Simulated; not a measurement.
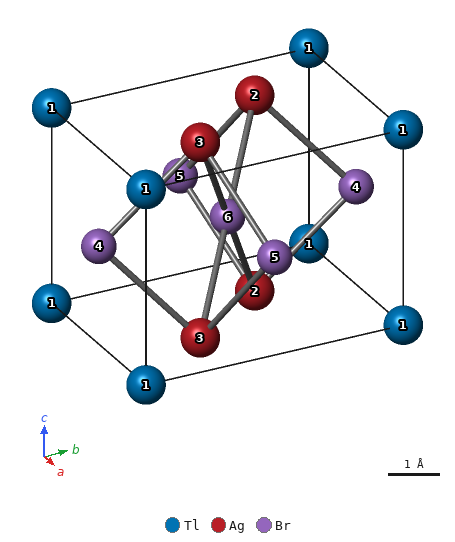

**Figure 1.** The input geometry (ball-and-stick view of the cell of the calculation, seen slightly off an axis; atoms are numbered from 1 in the order of the input).

## TlAg₂Br₃: geometry relaxation (part 1 of 2)

System: TlAg₂Br₃ (P6/mmm, 6 atoms in the cell).
Method: DFT, PBEsol, plane waves, PAW, no spin polarisation.

The structure was built on a prototype by a generator; it need not be a known phase. Figures and captions count atoms from 1; the log counts them from 0 in places.

### What the program printed
```
Engine: dft, x86_64-unknown-linux-gnu
Pseudopotentials: kind: paw
Pseudopotential: Tl, paw, valence charge 13, recommended cutoff 420 eV (normal), Tl.paw
Pseudopotential: Ag, paw, valence charge 19, recommended cutoff 420 eV (normal), Ag.paw
Pseudopotential: Br, paw, valence charge 7, recommended cutoff 420 eV (normal), Br.paw
Functional definition: PBEsol
  exchange = pbesol_x
  correlation = pbesol_c
Crystal: 6 atoms, lattice volume = 179.218 Å³
Basis set: ecut = 420 eV, 3469 PW (Γ), exchange–correlation on 100×100×54 points (8 copies of the dense FFT grid, shifted against one another)
Bands: 44, of which v1, the nominal top of the filled ones, is band 36 counted from 1 (35 counted from 0)
Symmetry: 24 space group operations
Space group: P6/mmm (ITA 191), of the structure as read, at distance tolerance 5.6e-5 Å
k-points: 28 of 216
Non-local potential: Tl, projectors of the file, l = 0: 2, l = 1: 2, l = 2: 2, l = 3: 1
Non-local potential: Ag, projectors of the file, l = 0: 3, l = 1: 2, l = 2: 2, l = 3: 1
Non-local potential: Br, projectors of the file, l = 0: 2, l = 1: 2, l = 2: 2
PAW form: soft (Blöchl's): semilocal exchange-correlation on the pseudo side does not see the compensation charge
PAW frozen core: Tl, regenerated for the run's functional, and the local potential with it (the file was generated under x = pbe(κ = 0.804, μ = 0.2195149727645171), c = pbe(β = 0.06672455060314922))
PAW frozen core: Ag, regenerated for the run's functional, and the local potential with it (the file was generated under x = pbe(κ = 0.804, μ = 0.2195149727645171), c = pbe(β = 0.06672455060314922))
PAW frozen core: Br, regenerated for the run's functional, and the local potential with it (the file was generated under x = pbe(κ = 0.804, μ = 0.2195149727645171), c = pbe(β = 0.06672455060314922))
PAW one-centre angular grid: Tl, 590 points (default); XC on 64 Gauss nodes
PAW one-centre angular grid: Ag, 590 points (default); XC on 64 Gauss nodes
PAW one-centre angular grid: Br, 110 points (default); XC on 64 Gauss nodes
Initial density: superposition of atomic densities (neutral atoms: chi_scale 0, normalization atom), corrected by the library's trained network
Initial wavefunctions: pseudopotential atomic-orbital guess
Functional: x = pbesol(κ = 0.804, μ = 0.12345679012345678), c = pbesol(β = 0.046)
SCF iter   1: F=—  HF=-34551.053212 eV  |F-HF|=—  |Δ(HF+E_count)|=         —  Δρ=2.79e-3  dr2=3.56e-2  ethr=1.77e-3  ⟨swp⟩=8.0  Hψ=5256  notcnv=0  defer=2
preconditioner: auto → Resta (q_TF=auto, 2.344 Å⁻¹)  ε∞=5.5  [insulator: Δε(μ)=0.120 eV  Ē_g=9.789 eV  σ=0.030 eV  W_gap=0.51  n_scr=32 (ndim 8)  ℏωp=20.8 eV  f_vac=0.018  D(μ)=0.23/eV (n_scr^D=0)  ε∞_Penn≈5.5]
SCF iter   2: F=—  HF=-34551.047363 eV  |F-HF|=—  |Δ(HF+E_count)|=   5.85e-3  Δρ=1.60e-3  dr2=1.67e-2  ethr=4.95e-5  ⟨swp⟩=2.1  Hψ=2132  notcnv=0  defer=62
SCF iter   3: F=—  HF=-34551.041833 eV  |F-HF|=—  |Δ(HF+E_count)|=   5.53e-3  Δρ=8.33e-4  dr2=1.66e-3  ethr=2.32e-5  ⟨swp⟩=2.3  Hψ=2000  notcnv=0  defer=62
SCF iter   4: F=—  HF=-34551.041410 eV  |F-HF|=—  |Δ(HF+E_count)|=   4.22e-4  Δρ=2.33e-4  dr2=8.24e-5  ethr=2.30e-6  ⟨swp⟩=2.0  Hψ=2328  notcnv=0  defer=67
SCF iter   5: F=—  HF=-34551.041460 eV  |F-HF|=—  |Δ(HF+E_count)|=   4.93e-5  Δρ=7.64e-5  dr2=1.54e-5  ethr=1.14e-7  ⟨swp⟩=2.1  Hψ=1846  notcnv=0  defer=67
SCF iter   6: F=—  HF=-34551.041466 eV  |F-HF|=—  |Δ(HF+E_count)|=   6.67e-6  Δρ=2.44e-5  dr2=1.62e-6  ethr=2.13e-8  ⟨swp⟩=2.0  Hψ=1755  notcnv=0  defer=67
SCF iter   7: F=-34551.041467 eV  HF=-34551.041467 eV  |F-HF|=3.91e-8  |Δ(HF+E_count)|=   1.15e-6  Δρ=5.18e-6  dr2=9.51e-8  ethr=1.39e-10  ⟨swp⟩=8.0  Hψ=9138  notcnv=0
SCF 1 converged in 7 iterations: F = -34551.041467 eV  dr2 = 9.51e-8
  greatest PAW one-centre occupation: 1.001 electrons in one spin orbital (limit 2), on the Ag atom at site 2 (counted from 0), in its partial waves of l = 0
relax step   1: F+E_penalty+E_count = -34551.04146745 eV  Δ(F+E_penalty+E_count) = +0.000e0 eV  max|allowed force component| = 1.581e-17 eV/Å  Δτ_max = 0.0000 Å  P = -2.127 GPa  Ω = 179.218 Å³  (7 SCF iters, dr2 threshold 1.00e-7 eV, accepted)
Crystal: 6 atoms, lattice volume = 169.835 Å³
Basis set: ecut = 420 eV, 3319 PW (Γ), exchange–correlation on 100×100×54 points (8 copies of the dense FFT grid, shifted against one another)
Initial density: handed on by an earlier stage of this run
Initial wavefunctions: those handed on with the density
iter 1 solved again at ethr=1.31e-4 eV; its pass at ethr=3.10e-3 eV (dr2=9.46e-2 eV) is discarded
SCF iter   1: F=—  HF=-34551.182120 eV  |F-HF|=—  |Δ(HF+E_count)|=         —  Δρ=3.94e-3  dr2=9.63e-2  ethr=1.31e-4  ⟨swp⟩=2.8  Hψ=6342  notcnv=0
preconditioner: auto → Resta (q_TF=auto, 2.365 Å⁻¹)  ε∞=5.5  [insulator: Δε(μ)=0.193 eV  Ē_g=10.045 eV  σ=0.030 eV  W_gap=0.51  n_scr=32 (ndim 8)  ℏωp=21.3 eV  f_vac=0.008  D(μ)=3.32/eV (n_scr^D=14)  ε∞_Penn≈5.5]
SCF iter   2: F=—  HF=-34551.166867 eV  |F-HF|=—  |Δ(HF+E_count)|=   1.53e-2  Δρ=1.31e-3  dr2=6.83e-3  ethr=1.31e-4  ⟨swp⟩=2.3  Hψ=1464  notcnv=0
preconditioner: auto → Kerker (q_TF=auto, 2.365 Å⁻¹)  [metal: Δε(μ)=0.065 eV  Ē_g=10.061 eV  σ=0.030 eV  W_gap=0.50  n_scr=32 (ndim 8)  ℏωp=21.3 eV  f_vac=0.007  D(μ)=2.36/eV (n_scr^D=6)]
SCF iter   3: F=—  HF=-34551.165282 eV  |F-HF|=—  |Δ(HF+E_count)|=   1.59e-3  Δρ=5.87e-4  dr2=2.28e-3  ethr=9.49e-6  ⟨swp⟩=2.3  Hψ=2231  notcnv=0  defer=1
SCF iter   4: F=—  HF=-34551.164628 eV  |F-HF|=—  |Δ(HF+E_count)|=   6.54e-4  Δρ=2.47e-4  dr2=3.45e-4  ethr=3.17e-6  ⟨swp⟩=1.9  Hψ=1222  notcnv=0  defer=1
SCF iter   5: F=—  HF=-34551.164616 eV  |F-HF|=—  |Δ(HF+E_count)|=   1.23e-5  Δρ=7.93e-5  dr2=9.03e-6  ethr=4.79e-7  ⟨swp⟩=2.1  Hψ=1632  notcnv=0  defer=1
SCF iter   6: F=—  HF=-34551.164621 eV  |F-HF|=—  |Δ(HF+E_count)|=   5.29e-6  Δρ=1.89e-5  dr2=7.13e-7  ethr=1.25e-8  ⟨swp⟩=2.0  Hψ=1862  notcnv=0  defer=1
SCF iter   7: F=-34551.164622 eV  HF=-34551.164622 eV  |F-HF|=2.02e-8  |Δ(HF+E_count)|=   2.74e-7  Δρ=4.83e-6  dr2=9.05e-8  ethr=8.33e-10  ⟨swp⟩=9.2  Hψ=8441  notcnv=0
SCF 2 converged in 7 iterations: F = -34551.164622 eV  dr2 = 9.05e-8
relax step   2: F+E_penalty+E_count = -34551.16462152 eV  Δ(F+E_penalty+E_count) = -1.232e-1 eV  max|allowed force component| = 4.857e-17 eV/Å  Δτ_max = 0.0000 Å  P = -0.464 GPa  Ω = 169.835 Å³  energy of the carried Pulay correction = +1.381e-3 eV  (7 SCF iters, dr2 threshold 6.00e-7 eV, accepted)
Crystal: 6 atoms, lattice volume = 167.271 Å³
Basis set: ecut = 420 eV, 3271 PW (Γ), exchange–correlation on 100×100×54 points (8 copies of the dense FFT grid, shifted against one another)
iter 1 solved again at ethr=2.19e-5 eV; its pass at ethr=3.10e-3 eV (dr2=1.58e-2 eV) is discarded
SCF iter   1: F=—  HF=-34551.173164 eV  |F-HF|=—  |Δ(HF+E_count)|=         —  Δρ=1.63e-3  dr2=1.56e-2  ethr=2.19e-5  ⟨swp⟩=2.7  Hψ=6378  notcnv=0
preconditioner: auto → Kerker (q_TF=auto, 2.371 Å⁻¹)  [metal: Δε(μ)=0.058 eV  Ē_g=10.135 eV  σ=0.030 eV  W_gap=0.43  n_scr=32 (ndim 8)  ℏωp=21.5 eV  f_vac=0.003  D(μ)=3.13/eV (n_scr^D=14)]
SCF iter   2: F=—  HF=-34551.171309 eV  |F-HF|=—  |Δ(HF+E_count)|=   1.85e-3  Δρ=6.86e-4  dr2=4.29e-3  ethr=2.16e-5  ⟨swp⟩=1.0  Hψ=1232  notcnv=0
preconditioner: auto → Resta (q_TF=auto, 2.371 Å⁻¹)  ε∞=5.5  [insulator: Δε(μ)=0.097 eV  Ē_g=10.144 eV  σ=0.030 eV  W_gap=0.58  n_scr=32 (ndim 8)  ℏωp=21.5 eV  f_vac=0.003  D(μ)=2.96/eV (n_scr^D=14)  ε∞_Penn≈5.5]
SCF iter   3: F=—  HF=-34551.170496 eV  |F-HF|=—  |Δ(HF+E_count)|=   8.13e-4  Δρ=2.24e-4  dr2=3.01e-4  ethr=5.96e-6  ⟨swp⟩=1.2  Hψ=1261  notcnv=0
SCF iter   4: F=—  HF=-34551.170515 eV  |F-HF|=—  |Δ(HF+E_count)|=   1.92e-5  Δρ=9.87e-5  dr2=2.36e-5  ethr=4.17e-7  ⟨swp⟩=1.8  Hψ=1408  notcnv=0
SCF iter   5: F=—  HF=-34551.170512 eV  |F-HF|=—  |Δ(HF+E_count)|=   3.00e-6  Δρ=1.94e-5  dr2=6.62e-7  ethr=3.28e-8  ⟨swp⟩=2.2  Hψ=1928  notcnv=0
SCF iter   6: F=-34551.170513 eV  HF=-34551.170513 eV  |F-HF|=1.24e-8  |Δ(HF+E_count)|=   3.66e-7  Δρ=3.41e-6  dr2=2.38e-8  ethr=8.33e-10  ⟨swp⟩=9.2  Hψ=8521  notcnv=0
SCF 3 converged in 6 iterations: F = -34551.170513 eV  dr2 = 2.38e-8
relax step   3: F+E_penalty+E_count = -34551.17051255 eV  Δ(F+E_penalty+E_count) = -5.891e-3 eV  max|allowed force component| = 2.043e-17 eV/Å  Δτ_max = 0.0000 Å  P = +0.142 GPa  Ω = 167.271 Å³  energy of the carried Pulay correction = +1.771e-3 eV  (6 SCF iters, dr2 threshold 6.00e-7 eV, accepted)
Crystal: 6 atoms, lattice volume = 167.851 Å³
Basis set: ecut = 420 eV, 3325 PW (Γ), exchange–correlation on 100×100×54 points (8 copies of the dense FFT grid, shifted against one another)
iter 1 solved again at ethr=4.75e-7 eV; its pass at ethr=3.10e-3 eV (dr2=3.42e-4 eV) is discarded
SCF iter   1: F=—  HF=-34551.170719 eV  |F-HF|=—  |Δ(HF+E_count)|=         —  Δρ=2.41e-4  dr2=3.81e-4  ethr=4.75e-7  ⟨swp⟩=2.1  Hψ=5472  notcnv=0
preconditioner: auto → Resta (q_TF=auto, 2.369 Å⁻¹)  ε∞=5.5  [insulator: Δε(μ)=0.066 eV  Ē_g=10.124 eV  σ=0.030 eV  W_gap=0.50  n_scr=32 (ndim 8)  ℏωp=21.4 eV  f_vac=0.004  D(μ)=2.39/eV (n_scr^D=6)  ε∞_Penn≈5.5]
SCF iter   2: F=—  HF=-34551.170654 eV  |F-HF|=—  |Δ(HF+E_count)|=   6.48e-5  Δρ=8.60e-5  dr2=3.89e-5  ethr=4.75e-7  ⟨swp⟩=1.5  Hψ=1437  notcnv=0
preconditioner: auto → Kerker (q_TF=auto, 2.369 Å⁻¹)  [metal: Δε(μ)=0.055 eV  Ē_g=10.122 eV  σ=0.030 eV  W_gap=0.43  n_scr=32 (ndim 8)  ℏωp=21.4 eV  f_vac=0.004  D(μ)=2.51/eV (n_scr^D=6)]
SCF iter   3: F=—  HF=-34551.170710 eV  |F-HF|=—  |Δ(HF+E_count)|=   5.56e-5  Δρ=3.63e-5  dr2=1.13e-5  ethr=5.40e-8  ⟨swp⟩=2.6  Hψ=2196  notcnv=0
SCF iter   4: F=—  HF=-34551.170707 eV  |F-HF|=—  |Δ(HF+E_count)|=   2.71e-6  Δρ=1.82e-5  dr2=8.11e-7  ethr=1.57e-8  ⟨swp⟩=1.1  Hψ=1261  notcnv=0
SCF iter   5: F=-34551.170707 eV  HF=-34551.170707 eV  |F-HF|=9.17e-9  |Δ(HF+E_count)|=   1.92e-7  Δρ=4.91e-6  dr2=5.08e-8  ethr=8.30e-11  ⟨swp⟩=8.0  Hψ=9101  notcnv=0
SCF 4 converged in 5 iterations: F = -34551.170707 eV  dr2 = 5.08e-8
relax step   4: F+E_penalty+E_count = -34551.17070661 eV  Δ(F+E_penalty+E_count) = -1.941e-4 eV  max|allowed force component| = 2.043e-17 eV/Å  Δτ_max = 0.0000 Å  P = +0.016 GPa  Ω = 167.851 Å³  energy of the carried Pulay correction = +1.682e-3 eV  (5 SCF iters, dr2 threshold 5.98e-8 eV, accepted)
Initial wavefunctions: pseudopotential atomic-orbital guess (no wavefunctions were taken with the density)
iter 1 solved again at ethr=2.74e-7 eV; its pass at ethr=3.10e-3 eV (dr2=1.98e-4 eV) is discarded
SCF iter   1: F=—  HF=-34551.168869 eV  |F-HF|=—  |Δ(HF+E_count)|=         —  Δρ=1.05e-4  dr2=2.74e-6  ethr=2.74e-7  ⟨swp⟩=4.0  Hψ=9004  notcnv=0
preconditioner: auto → Kerker (q_TF=auto, 2.369 Å⁻¹)  [metal: Δε(μ)=0.051 eV  Ē_g=10.122 eV  σ=0.030 eV  W_gap=0.40  n_scr=32 (ndim 8)  ℏωp=21.4 eV  f_vac=0.004  D(μ)=2.55/eV (n_scr^D=6)]
SCF iter   2: F=—  HF=-34551.168903 eV  |F-HF|=—  |Δ(HF+E_count)|=   3.44e-5  Δρ=5.29e-5  dr2=8.46e-7  ethr=3.81e-9  ⟨swp⟩=2.0  Hψ=2243  notcnv=0
SCF iter   3: F=—  HF=-34551.168904 eV  |F-HF|=—  |Δ(HF+E_count)|=   1.01e-6  Δρ=1.74e-5  dr2=8.13e-8  ethr=1.18e-9  ⟨swp⟩=2.8  Hψ=2255  notcnv=0
SCF iter   4: F=—  HF=-34551.168904 eV  |F-HF|=—  |Δ(HF+E_count)|=   1.20e-7  Δρ=1.40e-6  dr2=4.98e-9  ethr=1.13e-10  ⟨swp⟩=2.3  Hψ=2043  notcnv=0
SCF iter   5: F=—  HF=-34551.168904 eV  |F-HF|=—  |Δ(HF+E_count)|=  4.95e-10  Δρ=5.20e-7  dr2=1.04e-9  ethr=6.91e-12  ⟨swp⟩=2.6  Hψ=1883  notcnv=0
SCF iter   6: F=—  HF=-34551.168904 eV  |F-HF|=—  |Δ(HF+E_count)|=  5.09e-11  Δρ=1.88e-7  dr2=6.39e-11  ethr=1.44e-12  ⟨swp⟩=2.4  Hψ=1925  notcnv=0
SCF iter   7: F=-34551.168904 eV  HF=-34551.168904 eV  |F-HF|=7.28e-12  |Δ(HF+E_count)|=  7.28e-12  Δρ=2.25e-8  dr2=8.17e-13  ethr=1.00e-12  ⟨swp⟩=6.1  Hψ=5772  notcnv=0
SCF 5 converged in 7 iterations: F = -34551.168904 eV  dr2 = 8.17e-13
relax step   5: F+E_penalty+E_count = -34551.16890409 eV  Δ(F+E_penalty+E_count) = +1.803e-3 eV  max|allowed force component| = 2.776e-17 eV/Å  Δτ_max = 0.0000 Å  P = +0.017 GPa  Ω = 167.851 Å³  stress off target by 2.69e-2 GPa  SCF on the basis re-selected at this cell (its energy is not comparable with the rows above)  (7 SCF iters)
```

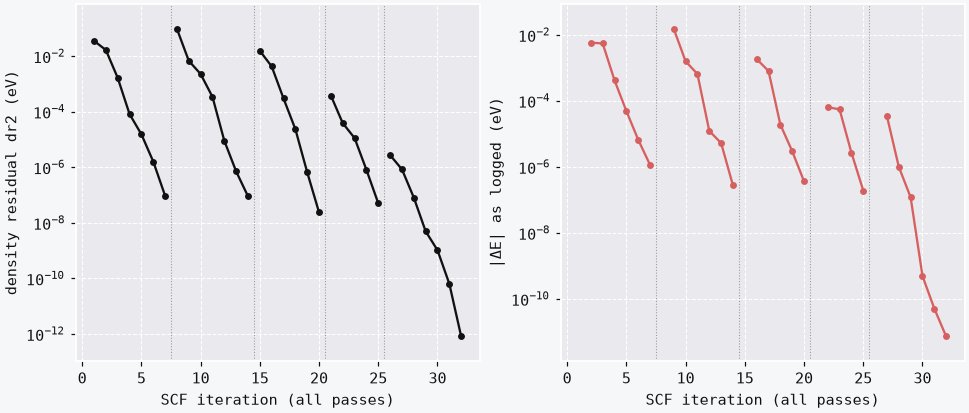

**Figure 2.** Convergence of the self-consistent field: density residual dr2 and size of the energy change against the SCF iteration. The dotted lines part the SCF passes of the relaxation: geometry steps, rejected trials and re-solves on a re-selected basis. The 5 passes take 5 to 7 iterations each, 32 in all.

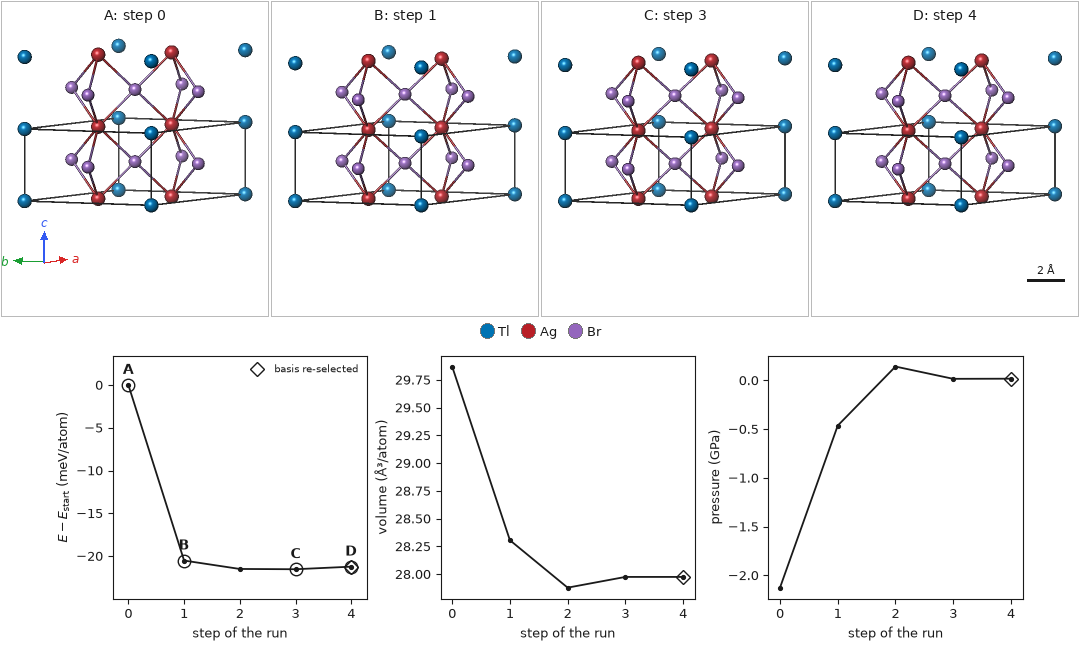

**Figure 3.** Frames of the relaxation (ball-and-stick view of the cell of the calculation, repeated 1 × 1 × 2, seen at an oblique angle) above the curves, on which the letters mark them (the first geometry is step 0 here and step 1 in the log).

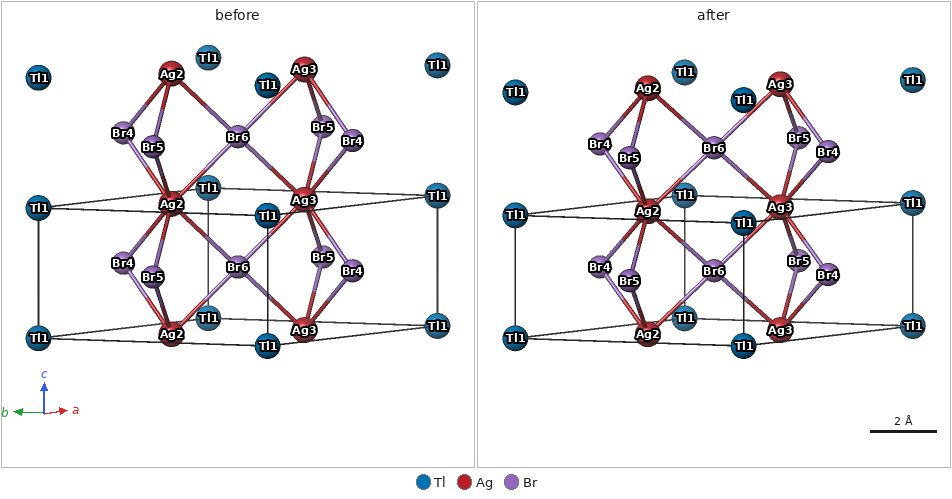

**Figure 4.** Before (left) and after (right) the relaxation, at one scale (ball-and-stick view of the cell of the calculation, repeated 1 × 1 × 2, seen at an oblique angle). The energy falls by 21.5 meV per atom in 3 geometry steps. All forces vanish by symmetry, so only the cell relaxes. Pressure: −2.13 GPa at the start and 0.02 GPa at the end. The atoms keep their places relative to the cell (all moves are under 0.005 Å). The volume changes by −6.3 %, with a = b 7.211 → 7.184 Å (−0.4 %), c 3.979 → 3.755 Å (−5.6 %). Distances before and after: Ag2–Br4 2.880 → 2.798 Å. Among the angles that change: Br4–Ag2–Br4 87.4° → 84.3°, Ag2–Br6–Ag3 92.6° → 95.7°, Ag2–Br6–Ag2 87.4° → 84.3°. The space group stays P6/mmm (No. 191). A last SCF at the same geometry on a re-selected plane-wave basis shifts the energy by +0.3 meV per atom. (Atoms are counted from 1 in the order of the input.)

Timing: the PBEsol relaxation behind this (6 atoms in its input) needed 40 s of wall time on 2 threads of AMD EPYC (Zen 3), with a peak memory of 0.58 GiB. Launch command: `dft run input.yaml --threads 2 --pin off --max-ram 2211MiB --backend cpu --events-out ev --progress --plain --runs-dir out`. The host was shared, and the program was a development build.
